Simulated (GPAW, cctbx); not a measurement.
## CsI: deformation density and structure factors from DFT

Aim: compute the bonding part of the density of CsI, find which reflections carry it, and see how it biases an ordinary refinement.

The structure was built from the caesium chloride structure type, with a starting volume within about 10 % of a database entry's, and then relaxed; it need not be the stable form. All numbers below are calculated.

## 1. Relax the structure

The density hangs on the geometry, so cell and atoms are relaxed first, with the symmetry held. The cutoff is set higher than for the density because stress converges slowly with plane waves.

Settings: GPAW 26.7.0, PBE, 570 eV, 3×3×3 k-points, Fermi–Dirac width 0.05 eV, BFGS to 0.03 eV/Å.

```text
cell
1.0
     4.655844682    0.000000000    0.000000000
     0.000000000    4.655844682    0.000000000
     0.000000000    0.000000000    4.655844682
Cs I
1 1
Direct
0.000000000 0.000000000 0.000000000
0.500000000 0.500000000 0.500000000
```

```console
$ OMP_NUM_THREADS=1 mpirun -n 4 gpaw python run.py > gpaw.log
```

```text
BFGS:    0       -5.393917        0.054803
BFGS:    1       -5.394041        0.049729
BFGS:    2       -5.394806        0.013784
cell  4.6756 4.6756 4.6756  90.00 90.00 90.00
volume 102.213 A^3, largest force 0.000 eV/A, largest stress 0.04 GPa
```

After 2 steps the volume has changed by +1.3 % and the energy by -0.001 eV; the largest stress left is 0.04 GPa. It took 6.6 s on 4 cores of Arm Neoverse V2 (shared host), peak memory 0.77 GiB.

Relaxed structure: Pm-3m (no. 221), a = 4.6756 Å, b = 4.6756 Å, c = 4.6756 Å, α = 90.00°, β = 90.00°, γ = 90.00°.

```
atom  mult.    x    y    z
 Cs1      1    0    0    0
  I1      1  1/2  1/2  1/2
```

## 2. The all-electron density

X-rays see the whole electron density, so the PAW density is rebuilt with its core regions. Subtracting spherical free atoms from the same code cancels the cores and leaves the deformation density Δρ, the part due to bonding.

Settings: PBE, 450 eV, 4×4×4 k-points, Fermi–Dirac width 0.05 eV; primitive cell of 2 atoms.

```console
$ OMP_NUM_THREADS=1 mpirun -n 4 gpaw python run.py > gpaw.log
```

```text
|iter:   1|       0s |   -5.669476 | -1.10 |       |
|iter:   2|       0s |   -5.624634 | -2.93 | -1.26 |
|iter:   3|       0s |   -5.407650 | -1.79 | -1.29 |
...
|iter:   6|       0s |   -5.407482c| -5.25 | -2.86 |
|iter:   7|       1s |   -5.407492c| -6.39 | -3.44 |
|iter:   8|       1s |   -5.407492c| -7.77c| -4.35c|
```

```text
grid (48, 48, 48)  electrons 108.000  moved by bonding 0.327 e
deformation density beyond 0.5 A of the nuclei: max 0.021, min -0.013 e/A^3
atom        x       y       z   Voronoi charge  moment
Cs1    0.0000  0.0000  0.0000      0.269       0.00
I 2    0.5000  0.5000  0.5000     -0.269       0.00
mean inner potential of superposed free atoms 12.406 V
total magnetic moment 0.000 muB
```

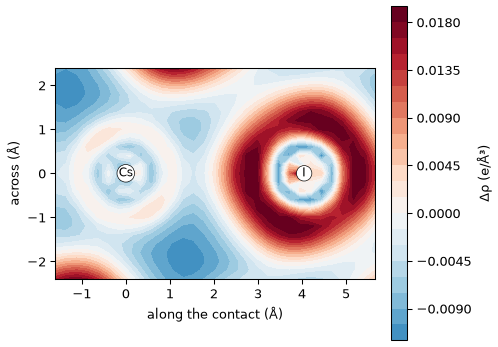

Deformation density in a plane through the shortest contact of the Cs atom at the origin; red gains electrons, blue loses them.

I gains most (-0.27 e) and Cs loses most (+0.27 e), as electronegativity suggests. Such charges fall far short of formal ones, since overlapping free atoms already put density on their neighbours. Along the shortest contact from the Cs atom at the map's origin, Cs–I at 4.05 Å, Δρ is 0.00 e/Å³ at the midpoint and highest, +0.02, 2.79 Å from Cs (points within 0.5 Å of a nucleus left out): little piles up between the atoms, as in an ionic contact (the run has a band gap). Point values carry grid noise of about 0.01 e/Å³. The run needed 8 iterations, 4.5 s.

## 3. From the density to structure factors

The Fourier components of Δρ, added to those of the free atoms, give the static X-ray structure factors; the Mott–Bethe relation turns them into the Fourier components V of the potential that fast electrons feel.

```text
static structure factors of the conventional cell: F in electrons, V (Mott-Bethe) in volts
   h  k  l      d  |F| table  |F| free   |F| DFT   change   |V| free  |V| DFT  change %
   0  1  0  4.6756     1.471     1.497     1.281   -0.216     0.494    0.705     42.8
   0  1  1  3.3061    92.832    92.869    92.958    0.090     7.417    7.373     -0.6
   1  1  1  2.6995     1.585     1.573     1.640    0.067     0.140    0.118    -15.7
   0  2  0  2.3378    84.437    84.494    84.406   -0.088     5.761    5.782      0.4
   0  2  1  2.0910     1.417     1.425     1.484    0.059     0.113    0.101    -10.2
   1  2  1  1.9088    78.661    78.717    78.665   -0.052     4.784    4.793      0.2
   0  2  2  1.6531    74.320    74.348    74.320   -0.028     4.124    4.127      0.1
   1  2  2  1.5585     1.185     1.205     1.202   -0.003     0.087    0.087      0.4
   0  3  0  1.5585     1.185     1.205     1.221    0.016     0.087    0.085     -2.0
   0  3  1  1.4786    70.833    70.829    70.808   -0.020     3.644    3.646      0.1
   1  3  1  1.4097     1.157     1.172     1.169   -0.003     0.074    0.074      0.4
   2  2  2  1.3497    67.892    67.866    67.861   -0.005     3.279    3.279      0.0
   0  3  2  1.2968     1.162     1.169     1.160   -0.009     0.063    0.063      1.1
   1  3  2  1.2496    65.328    65.295    65.298    0.003     2.990    2.990     -0.0
```

The largest X-ray change is -0.22 e on 010, 14.4 % of |F|. For electrons V goes as (Z − F)/g², so a change of F counts against Z − F, which is small at low angle and wherever the atoms' terms cancel: |V| of 010 moves by +42.8 % (0.49 to 0.70 V) against -14.4 % in |F|. The tabulated Hartree–Fock atoms differ from the free DFT atoms by up to 0.06 e, so the choice of reference atom matters too.

## 4. Which functional?

The same geometry is run with other functionals, to see whether the bonding signal is larger than the spread between approximations. Free atoms are LDA for LDA and PBE otherwise, meta-GGAs and hybrids keep PBE cores; hybrids take a coarser mesh, so PBE is repeated on it.

| run | ΔF 010 (e) | ΔF 011 (e) | ΔF 020 (e) | q(I) (e) | moved (e) | time |
| --- | --- | --- | --- | --- | --- | --- |
| PBE | -0.216 | +0.090 | -0.088 | -0.269 | 0.327 | 4.5 s |
| LDA | -0.201 | +0.068 | -0.090 | -0.252 | 0.297 | 3.7 s |
| RPBE | -0.228 | +0.114 | -0.088 | -0.287 | 0.389 | 4 s |
| r2SCAN | -0.233 | +0.078 | -0.109 | -0.289 | 0.367 | 13 s |
| HSE06 3×3×3 | -0.229 | +0.079 | -0.113 | -0.286 | 0.366 | 90 s |
| PBE 3×3×3 | -0.218 | +0.092 | -0.090 | -0.270 | 0.331 | 3.9 s |
| PBE 300 eV | -0.216 | +0.090 | -0.089 | -0.269 | 0.325 | 3.9 s |
| PBE 650 eV | -0.216 | +0.090 | -0.089 | -0.269 | 0.328 | 5 s |
| PBE 2×2×2 | -0.236 | +0.111 | -0.102 | -0.285 | 0.361 | 3.9 s |
| PBE 150 eV (unsound) | -0.215 | +0.088 | -0.088 | -0.268 | 0.342 | 3.5 s |

At the base's settings ΔF(010) spans -0.233 to -0.201 e, a spread of 15 % of the PBE value; over the three listed reflections the spread is at most 51 %, so the sign holds and the size hangs on the functional. Like for like on the coarse mesh, ΔF(010) goes from -0.218 e (PBE) to -0.229 e (HSE06), at 23 times the time; the mesh alone moves PBE by -0.002 e. The run marked unsound (cutoff far too low) misses ΔF(010) by 0.001 e. The hybrid runs use crystal symmetry and a single coarse mesh, with no separate check of either. Times are from shared hosts.

## 5. Refining ordinary atoms against data with bonding

Routine crystallography fits spherical atoms. To see the bias, intensities are simulated from tabulated atoms plus the DFT change ΔF, so that bonding alone can misfit (6666 reflections of the full sphere, merged to the counts below, to 0.4 Å, 0.5 % proportional noise plus counting noise, assumed isotropic U as listed, Δρ smeared by the mean U) and refined with cctbx over different ranges.

```
                    range  data      R1  GooF  U Cs1 (true 0.0062)  U I1 (true 0.0063)  largest shift (Å)  Δρ max, min (e/Å³)
                 all data   212  0.0025  1.00               0.0062              0.0063             0.0000         0.15, -0.17
 low resolution, d > 0.84    33  0.0020  1.24               0.0061              0.0062             0.0000         0.06, -0.05
     high order, d < 0.75   168  0.0030  0.95               0.0062              0.0063             0.0000         0.14, -0.14
occupancies free, d > 0.7    51  0.0018  1.11               0.0062              0.0062             0.0000         0.04, -0.06
```

With all data GooF is 1.00, so at this noise the bonding hardly shows; the top residual peak lies 1.98 Å from Cs and 2.70 Å from Cs. No U is off by more than 3 s.u. at low resolution. Symmetry fixes every coordinate, so the shifts are zero by construction. With Cs1 held at 1 and the scale free, the other occupancies refine to I1 0.999(0.001), within three s.u. of full.

## 6. Answer

Bonding moves 0.33 e in the primitive cell of CsI and changes the structure factors of the conventional cell in the table above by at most 0.22 e (010, 14.4 %), and among reflections above 2 % of the strongest by up to 0.1 % (020). The shortest bond, Cs–I, has Δρ = 0.00 e/Å³ at its midpoint, which with the charge transfer marks a mainly ionic contact. At the base's settings ΔF(010) spans -0.233 to -0.201 e, a spread of 15 % of the PBE value; over the three listed reflections the spread is at most 51 %, so the sign holds and the size hangs on the functional. With all data GooF is 1.00, so at this noise the bonding hardly shows. Limits: static density, frozen cores, no spin–orbit coupling.

[Outputs are excerpts: Python notices, other lines and further rows are left out; steps that failed or that the build refused (PBEsol, TPSS) are not shown.]

[Logs are printed without paths, hosts, clocks, repeated set-up lines and the standing remarks that a program may print on its own settings, such as how far it seeks lower states.]
